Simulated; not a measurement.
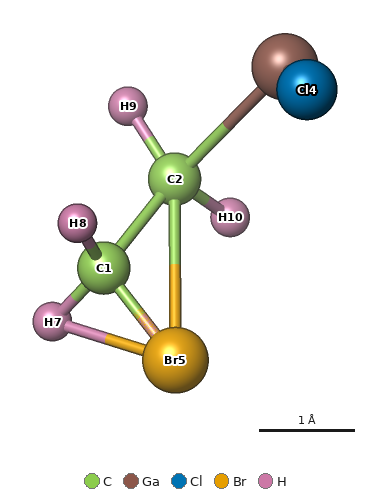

Fig. 1: The structure (ball-and-stick view, seen at an oblique angle; atoms are numbered from 1 in the order of the input). Sticks mark near contacts. Bond lengths as drawn: Br–C 1.26 to 2.14 Å, Br–H 0.00 to 1.60 Å, Cl–Ga 2.02 Å, C–C 1.40 Å, C–Ga 1.93 Å and C–H 0.95 to 1.26 Å.

# Single-point calculation of C₂H₅BrClGa (charge −1)

The run: single-point calculation of C₂H₅BrClGa, charge −1, multiplicity 2. Method and program: UKS B2GP-PLYP/def2-SVP.

The geometry was changed on purpose from one at this level: PBE0-D4/def2-TZVP.

Input file
```yaml
crystal:
  periodic: [false, false, false]
  atoms:
    - {symbol: C, position_ang: [0.344626, -1.202469, 0.670373]}
    - {symbol: C, position_ang: [0.543049, 0.160429, 0.439530]}
    - {symbol: Ga, position_ang: [-0.460167, 0.996572, -0.976509]}
    - {symbol: Cl, position_ang: [-1.861826, -0.057383, -1.972949]}
    - {symbol: Br, position_ang: [-0.703694, -1.324857, 1.350928]}
    - {symbol: H, position_ang: [-0.703694, -1.324857, 1.350928]}
    - {symbol: H, position_ang: [0.877550, -1.531948, 1.414784]}
    - {symbol: H, position_ang: [0.271114, -1.573357, -0.196809]}
    - {symbol: H, position_ang: [1.433492, 0.459236, 0.057974]}
    - {symbol: H, position_ang: [0.412586, 0.768811, 1.280040]}
basis:
  gaussian: {orbitals: def2-SVP, fitting: {mean_field: def2-universal-jkfit}}
total_charge: -1
magnetization: {spin_polarized: true, initial_magnetization: 1}
hamiltonian: {xc: {name: B2GP-PLYP}}
```

Run on 4 threads of Arm Neoverse V1, 23 GiB of memory available, shared host.

Launched with:
```bash
dft run in.yaml --threads 4 --pin off --events-out ev --progress --plain --max-ram 10444MiB
```

What the program printed
```
Error: two nuclei lie on one point
```

Outcome

| quantity | value |
| --- | --- |
| outcome | refused by the program |

What went wrong

This input holds a deliberate fault: two atoms are placed far too close. The program refused the input: “two nuclei lie on one point”

Run time: the run behind this (10 atoms in its input) lasted 0.05 s of wall time on 4 threads of Arm Neoverse V1. The machine was shared, so the time is rough. The program was a development build.
